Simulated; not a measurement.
# One shape, several levels: triplet SnH3Cl

Wanted: a comparison of 6 runs (UBLYP/STO-3G, UHSE06/STO-3G, UPBE/STO-3G, UCCSDT/STO-3G, UCCSD(T)/STO-3G, FCI/STO-3G) of triplet SnH3Cl. 

Program for the calculation: unnamed code.

59 further runs of the same task are left out: 8 that didn't finish, 51 set aside as unsound or not needed.

### 1 The structure to begin with

SnH3Cl has 5 atoms, charge 0, and is taken as a triplet. SMILES of the parent species: `[Cl][SnH3]`. Geometry: relaxed at PBE0-D4/def2-TZVP. That shape belongs to the parent species and isn't relaxed for this state.

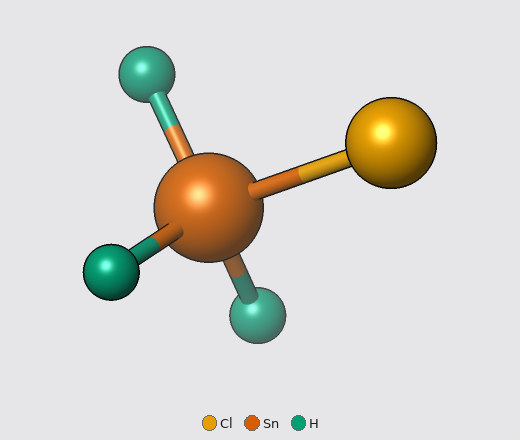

Viewed from a chosen angle; chlorine amber, tin orange, hydrogen teal.

### 2 A single-point energy at UBLYP/STO-3G (run 1)

File input.yaml:

```yaml
crystal:
  periodic: [false, false, false]
  atoms:
    - {symbol: Cl, position_ang: [-1.839400, 0.332400, 1.029900]}
    - {symbol: Sn, position_ang: [0.168900, -0.044500, -0.097500]}
    - {symbol: H, position_ang: [-0.120500, 0.362900, -1.722400]}
    - {symbol: H, position_ang: [0.522700, -1.694200, 0.111100]}
    - {symbol: H, position_ang: [1.318200, 0.969900, 0.637400]}
basis:
  gaussian: {orbitals: STO-3G}
magnetization: {spin_polarized: true, initial_magnetization: 2}
hamiltonian: {xc: {name: BLYP}}
accuracy: high
```

Launch:

```console
$ dft run input.yaml --threads 1 --pin off --max-ram 2610MiB --events-out events.jsonl --progress --plain --runs-dir runs
```

Log:

```text
Warning: RAYON_NUM_THREADS=1 ignored (pool sized by the plan → 1); use --threads N
Functional definition: BLYP
  name "BLYP"
  parameter beta = 0.0042
  parameter a = 0.04918
  parameter b = 0.132
  parameter c = 0.2533
  parameter d = 0.349
  exchange = b88_x(beta = beta)
  correlation = lyp_c(a = a, b = b, c = c, d = d)
710 factors; integrals over basis functions are off by at most 7.3e-9 eV
mean field evaluation 1: about -174745.3817 eV, gradient 1.3e1 eV
mean field evaluation 2: about -174733.4087 eV, gradient 3.1e1 eV
mean field evaluation 4: about -174748.3734 eV, gradient 2.9e0 eV
mean field evaluation 8: about -174748.4908 eV, gradient 2.1e0 eV
mean field evaluation 16: about -174748.4941 eV, gradient 4.0e-2 eV
mean field evaluation 32: about -174748.4909 eV, gradient 7.6e-2 eV
mean field evaluation 64: about -174748.4876 eV, gradient 1.5e-1 eV
mean field -174748.49417681 eV, -6421.8887122143 hartree, gradient 3.5e-8 eV, S^2 2.000582; 6 other end points of the search recorded, 0 dependent functions left out
reference -174748.49421536 eV, -6421.8887136310 hartree; 36, 34 occupied and 3, 5 virtual orbitals, 710 factors
Total energy: -174748.49421536 eV, -6421.8887136310 hartree
```

Wall time 18 s (1 thread of Arm Neoverse V1, shared host); peak memory 0.15 GiB.

### 3 A single-point energy at UHSE06/STO-3G (run 2)

File molecule.yaml:

```yaml
crystal:
  periodic: [false, false, false]
  atoms:
    - {symbol: Cl, position_ang: [-1.839400, 0.332400, 1.029900]}
    - {symbol: Sn, position_ang: [0.168900, -0.044500, -0.097500]}
    - {symbol: H, position_ang: [-0.120500, 0.362900, -1.722400]}
    - {symbol: H, position_ang: [0.522700, -1.694200, 0.111100]}
    - {symbol: H, position_ang: [1.318200, 0.969900, 0.637400]}
basis:
  gaussian:
    orbitals: STO-3G
magnetization:
  spin_polarized: true
  initial_magnetization: 2
hamiltonian:
  xc: hse06
accuracy: high
```

Launch:

```console
$ dft run molecule.yaml --threads 1 --pin off --max-ram 2610MiB --events-out events.jsonl --progress --plain --runs-dir runs
```

Log:

```text
Warning: RAYON_NUM_THREADS=1 ignored (pool sized by the plan → 1); use --threads N
Functional definition: HSE06
  name "HSE06"
  parameter a = 0.25
  parameter omega = 0.11/bohr
  exchange = pbe_x - a*pbe_x_sr(omega) + a*exact_x_sr(omega)
  correlation = pbe_c
710 factors; integrals over basis functions are off by at most 7.3e-9 eV
59 factors; integrals over basis functions are off by at most 1.8e-9 eV
mean field evaluation 1: about -174740.3989 eV, gradient 9.1e0 eV
mean field evaluation 2: about -174736.7520 eV, gradient 2.0e1 eV
mean field evaluation 4: about -174742.6878 eV, gradient 2.5e0 eV
mean field evaluation 8: about -174742.7976 eV, gradient 3.5e-2 eV
mean field evaluation 16: about -174742.7975 eV, gradient 4.7e-3 eV
mean field evaluation 32: about -174742.7989 eV, gradient 2.4e-7 eV
mean field evaluation 64: about -174742.7989 eV, gradient 3.8e-3 eV
mean field evaluation 96: about -174742.7975 eV, gradient 6.7e-4 eV
mean field -174742.79893632 eV, -6421.6794159867 hartree, gradient 9.9e-8 eV, S^2 2.001090; 12 other end points of the search recorded, 0 dependent functions left out
reference -174742.79893819 eV, -6421.6794160553 hartree; 36, 34 occupied and 3, 5 virtual orbitals, 710 factors
Total energy: -174742.79893819 eV, -6421.6794160553 hartree
```

Run time: 58 s. Hardware: 1 thread of Arm Neoverse V1, shared host; peak memory 0.23 GiB.

Run 3 isn't shown in full; the table further down has it.

### 4 A single-point energy at UCCSDT/STO-3G (run 4)

File in.yaml:

```yaml
crystal:
  periodic: [false, false, false]
  atoms:
    - symbol: Cl
      position_ang: [-1.839400, 0.332400, 1.029900]
    - symbol: Sn
      position_ang: [0.168900, -0.044500, -0.097500]
    - symbol: H
      position_ang: [-0.120500, 0.362900, -1.722400]
    - symbol: H
      position_ang: [0.522700, -1.694200, 0.111100]
    - symbol: H
      position_ang: [1.318200, 0.969900, 0.637400]
basis:
  gaussian: {orbitals: STO-3G}
accuracy: high
magnetization: {spin_polarized: true, initial_magnetization: 2}
correlation: {method: ccsdt, frozen_orbitals: {Cl: 5, H: 0, Sn: 18}}
scf: {omitted_lower_state_checks: [cluster_reference, increment]}
```

Launch:

```console
$ dft run in.yaml --threads 1 --pin off --max-ram 2610MiB --events-out events.jsonl --progress --plain --runs-dir runs
```

Log:

```text
Warning: RAYON_NUM_THREADS=1 ignored (pool sized by the plan → 1); use --threads N
[... 19 lines left out ...]
23 core orbitals not correlated: weight in the atoms' cores, before any rotation towards them, 1.000 or more for the frozen orbitals, at most 0.000 for the correlated occupied ones
[... 75 lines left out ...]
Total energy: -174681.88024150 eV, -6419.4406952440 hartree
Checks for a lower state left out: cluster_reference, increment
```

It took 18 s on 1 thread of Arm Neoverse V1, shared host; peak memory 0.22 GiB.

Run 5 isn't shown in full; the table further down has it.

### 5 The energy at FCI/STO-3G (run 6)

File input.yaml:

```yaml
crystal:
  periodic: [false, false, false]
  atoms:
    - symbol: Cl
      position_ang: [-1.839400, 0.332400, 1.029900]
    - symbol: Sn
      position_ang: [0.168900, -0.044500, -0.097500]
    - symbol: H
      position_ang: [-0.120500, 0.362900, -1.722400]
    - symbol: H
      position_ang: [0.522700, -1.694200, 0.111100]
    - symbol: H
      position_ang: [1.318200, 0.969900, 0.637400]
basis:
  gaussian:
    orbitals: STO-3G
accuracy: high
magnetization:
  spin_polarized: true
  initial_magnetization: 2
correlation:
  method: fci
  frozen_orbitals: {Cl: 5, H: 0, Sn: 18}
```

Launch:

```console
$ dft run input.yaml --threads 1 --pin off --max-ram 2610MiB --events-out events.jsonl --progress --plain --runs-dir runs
```

Log:

```text
Warning: RAYON_NUM_THREADS=1 ignored (pool sized by the plan → 1); use --threads N
Functional definition: HF
  name "HF"
  exchange = exact_x
  correlation = 0
710 factors; integrals over basis functions are off by at most 7.3e-9 eV
mean field evaluation 1: about -174676.7596 eV, gradient 8.2e0 eV
mean field evaluation 2: about -174676.8788 eV, gradient 8.2e0 eV
mean field evaluation 4: about -174679.4232 eV, gradient 3.2e0 eV
mean field evaluation 8: about -174680.3624 eV, gradient 1.6e-1 eV
mean field evaluation 16: about -174680.3611 eV, gradient 2.6e-2 eV
mean field evaluation 32: about -174680.3612 eV, gradient 3.5e-4 eV
mean field evaluation 64: about -174680.3611 eV, gradient 2.1e-4 eV
mean field evaluation 96: about -174679.4194 eV, gradient 6.2e-2 eV
mean field evaluation 128: about -174680.3611 eV, gradient 1.7e-3 eV
mean field evaluation 160: about -174680.3611 eV, gradient 1.6e-4 eV
mean field evaluation 192: about -174680.3611 eV, gradient 2.6e-2 eV
mean field evaluation 224: about -174680.3501 eV, gradient 8.4e-1 eV
mean field -174680.36114832 eV, -6419.3848695995 hartree, gradient 1.1e-8 eV, S^2 2.007418; 18 other end points of the search recorded, 0 dependent functions left out
23 core orbitals not correlated: weight in the atoms' cores, before any rotation towards them, 1.000 or more for the frozen orbitals, at most 0.000 for the correlated occupied ones
reference -174680.33253606 eV, -6419.3838181182 hartree; 13, 11 occupied and 3, 5 virtual orbitals, 710 factors
state -174681.88093793 eV, -6419.4407208374 hartree
Total energy: -174681.88093793 eV, -6419.4407208374 hartree
```

Run time: 45 s. Hardware: 1 thread of Arm Neoverse V1, shared host; peak memory 0.43 GiB.

### 6 All runs side by side

```tsv
run	level	frozen core orbitals	energy (Eh)	⟨S²⟩	wall time
1	UBLYP/STO-3G	–	-6421.888714	2.001	18 s
2	UHSE06/STO-3G	–	-6421.679416	2.001	58 s
3	UPBE/STO-3G	–	-6421.268886	2.001	21 s
4	UCCSDT/STO-3G	23	-6419.440695	2.007	18 s
5	UCCSD(T)/STO-3G	23	-6419.440384	2.007	15 s
6	FCI/STO-3G	23	-6419.440721	–	45 s
```

### 7 Outcome

| quantity | value |
| --- | --- |
| run 6: total energy | -6419.44072 Eh |
| run 6: correlation energy (23 core orbitals frozen) | -56.9 mEh |

What this shows: Against full CI in this basis: UCCSDT +0.0 mEh; UCCSD(T) +0.3 mEh. Totals of different functionals can't be ranked against each other. In runs 1, 2, 3, 4, 5, 6 the basis is minimal, so the values are rough. In runs 1, 2, 3, 4, 5, 6 relativity is left out where basis or elements ask for it. All runs together took 2.9 min, the longest 58 s.
